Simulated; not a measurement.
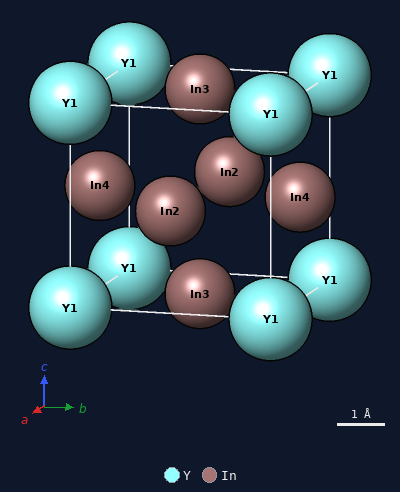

**Figure 1.** The input geometry (spheres-only view of the cell of the calculation, seen slightly off an axis; atoms are numbered from 1 in the order of the input).

YIn3: single-point calculation

YIn3 (Pm-3m, 4 atoms in the cell), computed with DFT PBE, spin-orbit coupling, plane waves, PAW.

It belongs to a series of runs on one base structure; here: volume × 0.96, atoms carried along. Figures and captions count atoms from 1; the log counts them from 0 in places.

### Output
```
band count auto-derived: 76 (N_el = 50.0; filled up to band 50; 60 without output.topological_invariants, output.pair_interaction, output.eigenstates.de_dk, output.active_space.bands or, under a hybrid functional, output.transmission)
Engine: dft, aarch64-unknown-linux-gnu
Pseudopotentials: kind: paw_fr
Pseudopotential: Y, paw_fr, valence charge 11, recommended cutoff 420 eV (normal), Y.paw#standard-fr
Pseudopotential: In, paw_fr, valence charge 13, recommended cutoff 420 eV (normal), In.paw#standard-fr
Functional definition: PBE
  parameter kappa = 0.804
  parameter beta = 0.06672455060314922
  exchange = pbe_x(kappa = kappa, mu = beta*pi^2/3)
  correlation = pbe_c(beta = beta)
non-collinear run that drives no moment, with spin-orbit: no starting moment large enough to seed its density (crystal.atoms[].spin), no starting occupations that ask for one, no magnetisation constraint and no magnetic field, so the semilocal B_xc is pinned to zero
Crystal: 4 atoms, lattice volume = 93.443 Å³
Basis set: ecut = 420 eV, 1839 PW (Γ), exchange–correlation on 64×64×64 points (8 copies of the dense FFT grid, shifted against one another)
Bands: 76, of which v1, the nominal top of the filled ones, is band 50 counted from 1 (49 counted from 0)
Symmetry: 48 space group operations + 48 with time reversal
Magnetic group: BNS 221.93 (UNI 1595), of the structure as read, at distance tolerance 4.5e-5 Å
k-points: 10 of 64
Projection manifold: j_resolved (fully-relativistic pseudo-atomic orbitals)
Non-local potential: Y, projectors of the file, l = 0: 3, l = 1: 4, l = 2: 4, l = 3: 2
Non-local potential: In, projectors of the file, l = 0: 2, l = 1: 4, l = 2: 4, l = 3: 4
PAW form: soft (Blöchl's): semilocal exchange-correlation on the pseudo side does not see the compensation charge
PAW one-centre angular grid: Y, 590 points (default); XC on 64 Gauss nodes
PAW one-centre angular grid: In, 590 points (default); XC on 64 Gauss nodes
Initial density: superposition of atomic densities (chi_scale 0.1, normalization cell, long waves kept (reshape's long-wave potential 0.00 eV rms))
Initial wavefunctions: pseudopotential atomic-orbital guess
Functional: x = pbe(κ = 0.804, μ = 0.2195149727645171), c = pbe(β = 0.06672455060314922)
SCF iter   1: F=—  HF=-20651.446638 eV  |F-HF|=—  |Δ(HF+E_count)|=         —  Δρ=3.84e-2  dr2=3.91e0  dr2_m=0.00e0 (ungated)  ethr=3.10e-3  |M|=0.00e0 ∫|m|=0.00e0 μB  |m|>n=0.0e0 m-floor=0.0e0 τ_xc=0.0e0  β_m=0.30  ⟨swp⟩=6.0  Hψ=1707  notcnv=0  defer=46
preconditioner: auto → Kerker (q_TF=auto, 2.458 Å⁻¹)  [metal: Δε(μ)=0.050 eV  Ē_g=16.939 eV  σ=0.050 eV  W_gap=0.49  n_scr=26 (ndim 8)  ℏωp=26.6 eV  f_vac=0.000  D(μ)=6.56/eV (n_scr^D=80)]
spin=Noncollinear: Kerker preconditioning applied to the charge; magnetization (m_x, m_y, m_z) channels mix plain (no charge-response kernel on spin).
SCF iter   2: F=—  HF=-20650.866176 eV  |F-HF|=—  |Δ(HF+E_count)|=   5.80e-1  Δρ=2.62e-2  dr2=1.82e0  dr2_m=0.00e0 (ungated)  ethr=3.10e-3  |M|=0.00e0 ∫|m|=0.00e0 μB  |m|>n=0.0e0 m-floor=0.0e0 τ_xc=0.0e0  β_m=0.58  ⟨swp⟩=2.0  Hψ=470  notcnv=0  defer=186
preconditioner: auto → Resta (q_TF=auto, 2.458 Å⁻¹)  ε∞=3.4  [insulator: Δε(μ)=0.245 eV  Ē_g=17.223 eV  σ=0.050 eV  W_gap=0.58  n_scr=26 (ndim 8)  ℏωp=26.6 eV  f_vac=0.000  D(μ)=6.06/eV (n_scr^D=80)  ε∞_Penn≈3.4]
spin=Noncollinear: Resta preconditioning applied to the charge; magnetization (m_x, m_y, m_z) channels mix plain (no charge-response kernel on spin).
SCF iter   3: F=—  HF=-20650.385802 eV  |F-HF|=—  |Δ(HF+E_count)|=   4.80e-1  Δρ=6.90e-3  dr2=7.98e-2  dr2_m=0.00e0 (ungated)  ethr=3.10e-3  |M|=0.00e0 ∫|m|=0.00e0 μB  |m|>n=0.0e0 m-floor=0.0e0 τ_xc=0.0e0  β_m=0.76  ⟨swp⟩=3.3  Hψ=533  notcnv=0  defer=186
SCF iter   4: F=—  HF=-20650.365765 eV  |F-HF|=—  |Δ(HF+E_count)|=   2.00e-2  Δρ=1.82e-3  dr2=7.67e-3  dr2_m=0.00e0 (ungated)  ethr=1.60e-4  |M|=0.00e0 ∫|m|=0.00e0 μB  |m|>n=0.0e0 m-floor=0.0e0 τ_xc=0.0e0  β_m=0.65  ⟨swp⟩=2.3  Hψ=491  notcnv=0  defer=196
SCF iter   5: F=—  HF=-20650.364098 eV  |F-HF|=—  |Δ(HF+E_count)|=   1.67e-3  Δρ=6.42e-4  dr2=7.75e-4  dr2_m=0.00e0 (ungated)  ethr=1.53e-5  |M|=0.00e0 ∫|m|=0.00e0 μB  |m|>n=0.0e0 m-floor=0.0e0 τ_xc=0.0e0  β_m=0.83  ⟨swp⟩=2.0  Hψ=332  notcnv=0  defer=196
SCF iter   6: F=—  HF=-20650.363958 eV  |F-HF|=—  |Δ(HF+E_count)|=   1.40e-4  Δρ=1.02e-4  dr2=1.02e-5  dr2_m=0.00e0 (ungated)  ethr=1.55e-6  |M|=0.00e0 ∫|m|=0.00e0 μB  |m|>n=0.0e0 m-floor=0.0e0 τ_xc=0.0e0  β_m=0.91  ⟨swp⟩=2.0  Hψ=506  notcnv=0  defer=196
SCF iter   7: F=—  HF=-20650.364041 eV  |F-HF|=—  |Δ(HF+E_count)|=   8.32e-5  Δρ=1.32e-5  dr2=1.57e-7  dr2_m=0.00e0 (ungated)  ethr=2.04e-8  |M|=0.00e0 ∫|m|=0.00e0 μB  |m|>n=0.0e0 m-floor=0.0e0 τ_xc=0.0e0  β_m=0.96  ⟨swp⟩=2.9  Hψ=557  notcnv=0  defer=196
SCF iter   8: F=-20650.364041 eV  HF=-20650.364041 eV  |F-HF|=1.78e-9  |Δ(HF+E_count)|=   2.12e-8  Δρ=2.05e-6  dr2=4.54e-9  dr2_m=0.00e0 (ungated)  ethr=2.00e-10  |M|=0.00e0 ∫|m|=0.00e0 μB  |m|>n=0.0e0 m-floor=0.0e0 τ_xc=0.0e0  ⟨swp⟩=12.4  Hψ=2112  notcnv=0
Converged-ψ floor refinement (derivative, response, wavefunction or occupation consumer): ⟨swp⟩=7.6  Hψ=3139  notcnv=0
SCF 1 converged in 8 iterations: F = -20650.364041 eV  dr2 = 4.54e-9
  greatest PAW one-centre occupation: 0.993 electrons in one spin orbital (limit 2), on the Y atom at site 0 (counted from 0), in its partial waves of l = 0
```

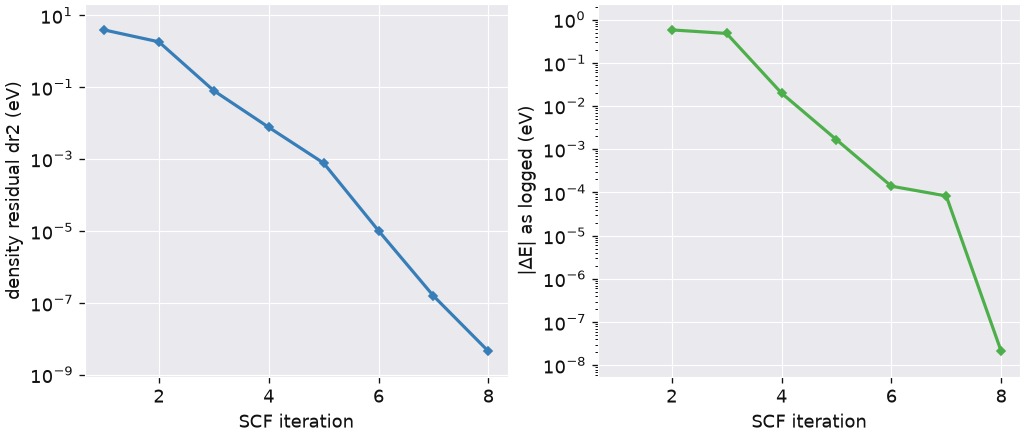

**Figure 2.** Convergence of the self-consistent field: density residual dr2 and size of the energy change against the SCF iteration. The residual falls at every step.

```
NSCF: frozen V_eff on 4 k-points
SCF converged after 8 iterations
Magnetization: |M| = 0.0000 μB,  M = (+0.0000, +0.0000, +0.0000) μB
Absolute magnetization: 0.0000 μB (∫|m|)
  site 0: m = (+0.0000, +0.0000, +0.0000) μB, |m| = 0.0000 μB  (R = 1.32 Å)
  site 1: m = (+0.0000, +0.0000, +0.0000) μB, |m| = 0.0000 μB  (R = 1.32 Å)
  site 2: m = (+0.0000, +0.0000, +0.0000) μB, |m| = 0.0000 μB  (R = 1.32 Å)
  site 3: m = (+0.0000, +0.0000, +0.0000) μB, |m| = 0.0000 μB  (R = 1.32 Å)
Free energy (F): -20650.364041 eV
Harris-Foulkes:  -20650.364041 eV  (|F-HF|=1.78e-9)
Internal energy: -20650.357448 eV  (E = F + TS)
E sigma→0 (E₀):  -20650.360744 eV
Entropy (-TS):   -0.006594 eV (-1.648 meV/atom)
Fermi energy:    12.567002 eV
--- Per-component energies (eV) ---
  E_band       = -79.166883
  E_kinetic    = 1038.773234
  E_local      = -3519.927455  (includes V_loc(G=0)·N_el)
  E_nonlocal   = 1147.958029
  E_hartree    = 1357.053834
  E_xc         = -824.717714
  E_vxc        = -503.954220  (∫ρ·V_xc dr)
  E_paw        = -15292.237190  (= ΣΔE_a)
  E_vpaw       = -956.123777  (= ΣTr[D̂ρ^β])
  E_aug_tail   = 0.000082  (compensation charges beyond the density's cutoff)
  E_ewald      = -4557.260267
  E_smearing   = -0.006594  (= −TS)
  E_closure    = -0.000000  (closes the sum)
  Σ components = -20650.364041   (vs F -20650.364041, Δ=0.00e0)
--- Forces (eV/Å), atoms counted from 1 ---
  atom   1  Y     -0.00000000    -0.00000000     0.00000000
  atom   2  In     0.00000000     0.00000000     0.00000000
  atom   3  In     0.00000000    -0.00000000     0.00000000
  atom   4  In     0.00000000    -0.00000000    -0.00000000
  max |Σ_I F_I| component: 2.61e-28 eV/Å
--- Stress (GPa, compression-positive) ---
        5.430223       0.000000       0.000000
        0.000000       5.430223       0.000000
        0.000000       0.000000       5.430223
  P = ⅓ Tr σ = 5.4302 GPa (54.302 kbar)
--- Band table (eV; the first three rows and the last of 10) ---
  k-point 0: bands = ["-30.2228", "-30.2228", "-11.2594", "-11.2594", "-9.8323", "-9.8323", "-9.8323", "-9.8323", "-2.7032", "-2.7032", "-2.7032", "-2.7032", "-2.6851", "-2.6851", "-2.6604", "-2.6604", "-2.5934", "-2.5934", "-2.5934", "-2.5934", "-1.8546", "-1.8546", "-1.8546", "-1.8546", "-1.8284", "-1.8284", "-1.7275", "-1.7275", "-1.7275", "-1.7275", "-1.6806", "-1.6806", "-1.5409", "-1.5409", "-1.4657", "-1.4657", "-1.4657", "-1.4657", "2.8698", "2.8698", "9.6108", "9.6108", "9.6108", "9.6108", "10.7414", "10.7414", "10.7414", "10.7414", "10.8570", "10.8570", "14.5232", "14.5232", "14.5232", "14.5232", "14.5594", "14.5594", "15.3298", "15.3298", "16.2929", "16.2929", "16.2929", "16.2929", "16.3926", "16.3926", "16.3926", "16.3926", "16.6890", "16.6890", "19.1530", "19.1530", "19.6707", "19.6707", "19.6707", "19.6707", "23.3902", "23.3902"]
  k-point 1: bands = ["-30.2222", "-30.2222", "-11.2669", "-11.2669", "-9.8513", "-9.8513", "-9.8346", "-9.8346", "-2.6918", "-2.6918", "-2.6577", "-2.6577", "-2.6417", "-2.6417", "-2.6263", "-2.6263", "-2.5785", "-2.5785", "-2.5771", "-2.5771", "-1.8456", "-1.8456", "-1.8262", "-1.8262", "-1.8116", "-1.8116", "-1.7363", "-1.7363", "-1.7291", "-1.7291", "-1.7116", "-1.7116", "-1.5724", "-1.5724", "-1.5389", "-1.5389", "-1.4964", "-1.4964", "3.3910", "3.3910", "7.3753", "7.3753", "10.0089", "10.0089", "10.7940", "10.7940", "10.9338", "10.9338", "12.4205", "12.4205", "13.4277", "13.4277", "13.8778", "13.8778", "14.0665", "14.0665", "14.5561", "14.5561", "16.0314", "16.0314", "17.2369", "17.2369", "17.4209", "17.4209", "17.4216", "17.4216", "18.0390", "18.0390", "18.7990", "18.7990", "19.1454", "19.1454", "19.3650", "19.3650", "21.9016", "21.9016"]
  k-point 2: bands = ["-30.2216", "-30.2216", "-11.2744", "-11.2744", "-9.8699", "-9.8699", "-9.8368", "-9.8368", "-2.6827", "-2.6827", "-2.6037", "-2.6037", "-2.5925", "-2.5925", "-2.5804", "-2.5804", "-2.5717", "-2.5717", "-2.5641", "-2.5641", "-1.8509", "-1.8509", "-1.8140", "-1.8140", "-1.7435", "-1.7435", "-1.7433", "-1.7433", "-1.7422", "-1.7422", "-1.7287", "-1.7287", "-1.6594", "-1.6594", "-1.5982", "-1.5982", "-1.5230", "-1.5230", "4.6039", "4.6039", "5.3353", "5.3353", "10.7788", "10.7788", "10.9956", "10.9956", "11.1883", "11.1883", "11.3483", "11.3483", "13.7630", "13.7630", "14.1086", "14.1086", "14.2352", "14.2352", "14.5765", "14.5765", "14.9770", "14.9770", "16.3616", "16.3616", "16.5655", "16.5655", "16.6237", "16.6237", "20.4912", "20.4912", "20.9084", "20.9084", "21.2385", "21.2385", "21.3112", "21.3112", "21.5199", "21.5199"]
  k-point 9: bands = ["-30.2198", "-30.2198", "-11.2829", "-11.2829", "-9.8640", "-9.8640", "-9.8640", "-9.8640", "-2.6559", "-2.6559", "-2.6559", "-2.6559", "-2.6171", "-2.6171", "-2.6171", "-2.6171", "-2.5796", "-2.5796", "-2.5775", "-2.5775", "-1.8968", "-1.8968", "-1.8696", "-1.8696", "-1.7419", "-1.7419", "-1.7419", "-1.7419", "-1.7169", "-1.7169", "-1.7169", "-1.7169", "-1.6512", "-1.6512", "-1.5093", "-1.5093", "-1.5093", "-1.5093", "7.4286", "7.4286", "7.4469", "7.4469", "7.4469", "7.4469", "8.5285", "8.5285", "9.9485", "9.9485", "9.9485", "9.9485", "10.0070", "10.0070", "14.5587", "14.5587", "15.4836", "15.4836", "15.4836", "15.4836", "16.9023", "16.9023", "16.9023", "16.9023", "16.9730", "16.9730", "21.0960", "21.0960", "21.3741", "21.3741", "21.3741", "21.3741", "21.8171", "21.8171", "21.8171", "21.8171", "22.9643", "22.9643"]
--- Löwdin populations: 4 sites ---
  site symbol       q [e]
     0      Y     10.7367
     1     In     13.0666
     2     In     13.0666
     3     In     13.0666
  spilling = 0.001267 (of n_electrons = 50.000000)
--- Topological invariants of the lowest 50 bands, as many as the electrons (of this functional, at the state reached) ---
  no Z2 indices: the filled and the empty bands are not found separated everywhere
  by the parities at the time-reversal-invariant momenta: Z2 = 0;(111), if the filled and the empty bands are apart between them
  bands 50 and 51 are not found separated in these cells of the mesh, within one of each symmetry-equivalent set of those that the search began with, neighbours on one line: 2
    smallest gap kept 5.70e-4 eV, known to 5.5e-4 eV, at k = (0.0000, 0.0001, 0.3075) in reciprocal vectors, cells: 2
  unless the bands touch there, this mesh does not resolve the cell: use a denser kpoints.mp_grid
  smallest direct gap kept (no minimum is searched for): 5.70e-4 eV, known to 5.5e-4 eV, at k = (0.0000, 0.0001, 0.3075) in reciprocal vectors
  plane       ν
  k1 = 0      –   in a cell that reaches it, or an image of one, bands 50 and 51 are not found separated: smallest gap kept 5.70e-4 eV, known to 5.5e-4 eV, at k = (0.0000, 0.0001, 0.3075) in reciprocal vectors
  k1 = 1/2    –   in a cell that reaches it, or an image of one, bands 50 and 51 are not found separated: smallest gap kept 0.0011 eV, known to 5.0e-4 eV, at k = (0.2096, 0.5000, 0.4999) in reciprocal vectors
  k2 = 0      –   in a cell that reaches it, or an image of one, bands 50 and 51 are not found separated: smallest gap kept 5.70e-4 eV, known to 5.5e-4 eV, at k = (0.0000, 0.0001, 0.3075) in reciprocal vectors
  k2 = 1/2    –   in a cell that reaches it, or an image of one, bands 50 and 51 are not found separated: smallest gap kept 0.0011 eV, known to 5.0e-4 eV, at k = (0.2096, 0.5000, 0.4999) in reciprocal vectors
  k3 = 0      –   in a cell that reaches it, or an image of one, bands 50 and 51 are not found separated: smallest gap kept 5.70e-4 eV, known to 5.5e-4 eV, at k = (0.0000, 0.0001, 0.3075) in reciprocal vectors
  k3 = 1/2    –   in a cell that reaches it, or an image of one, bands 50 and 51 are not found separated: smallest gap kept 0.0011 eV, known to 5.0e-4 eV, at k = (0.2096, 0.5000, 0.4999) in reciprocal vectors
```

### File populations.tsv
```
# site	symbol	l	j	q
# orbitals = lowdin
# n_electrons = 50.000000
# spilling = 0.001267
0	Y	0_4S	0.5	1.936071
0	Y	0_5S	0.5	0.345816
0	Y	1_4P	0.5	1.990228
0	Y	1_4P	1.5	3.978953
0	Y	2_4D	1.5	1.018924
0	Y	2_4D	2.5	1.466750
1	In	0_5S	0.5	1.111247
1	In	1_5P	0.5	0.690018
1	In	1_5P	1.5	1.290240
1	In	2_4D	1.5	3.990695
1	In	2_4D	2.5	5.984434
2	In	0_5S	0.5	1.111247
2	In	1_5P	0.5	0.690018
2	In	1_5P	1.5	1.290240
2	In	2_4D	1.5	3.990695
2	In	2_4D	2.5	5.984434
3	In	0_5S	0.5	1.111247
3	In	1_5P	0.5	0.690018
3	In	1_5P	1.5	1.290240
3	In	2_4D	1.5	3.990695
3	In	2_4D	2.5	5.984434
```

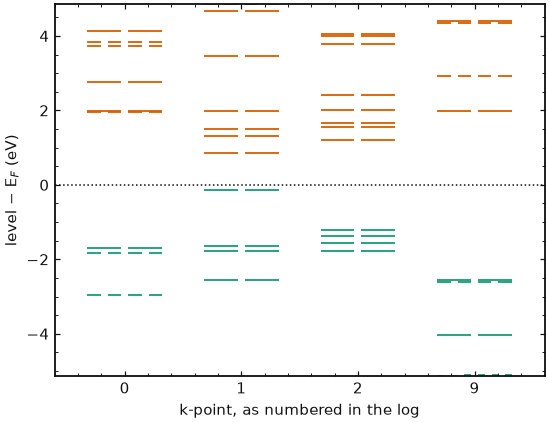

**Figure 3.** Kohn–Sham levels near the Fermi level (dotted) at the few k-points that the log prints; levels within 0.02 eV of each other stand side by side. The system is metallic on the full mesh.

This output came from the following input.

### The input
```yaml
crystal:
  lattice:
    - [4.5378302168, 0.0, 0.0]
    - [0.0, 4.5378302168, 0.0]
    - [0.0, 0.0, 4.5378302168]
  atoms:
    - { symbol: "Y", position: [0.0, 0.0, 0.0] }
    - { symbol: In, position: [0.0, 0.5, 0.5] }
    - { symbol: In, position: [0.5, 0.5, 0.0] }
    - { symbol: In, position: [0.5, 0.0, 0.5] }
basis:
  ecutwfc: 420
  ecutrho_ratio: 4
kpoints:
  mp_grid: { grid: [4, 4, 4] }
hamiltonian:
  xc: pbe
scf:
  occupations: { method: gaussian, width: 0.05 }
output:
  forces: true
  stress: true
  eigenvalues: true
  populations: true
  topological_invariants: true
magnetization:
  noncollinear: true
  spin_orbit: true
```

Launched with:
```bash
dft run input.yaml --threads 8 --pin off --max-ram 15360MiB --backend cpu --events-out ev --progress --plain --runs-dir out
```

### Results in brief

| quantity | value |
| --- | --- |
| outcome | converged |
| space group (tolerance 0.01 Å) | Pm-3m (221) |
| electrons treated | 50 |
| free energy | −20650.3640 eV |
| Fermi energy | 12.567 eV |
| gap on the k-point mesh | none (metallic) |
| net moment of the cell | 0.00 μB |
| integrated absolute moment | 0.00 μB |
| pressure | 5.43 GPa |
| largest force (length of the vector) | under 0.001 eV/Å |
| hardware | 8 threads of Arm Neoverse V1, 24 GiB of memory available, shared host |
| wall time | 5.4 min (CPU time 35 min) |
| peak memory | 3.2 GiB |

### Notes

The cell is under a pressure of 5.4 GPa at this level, so it is not at its equilibrium volume.
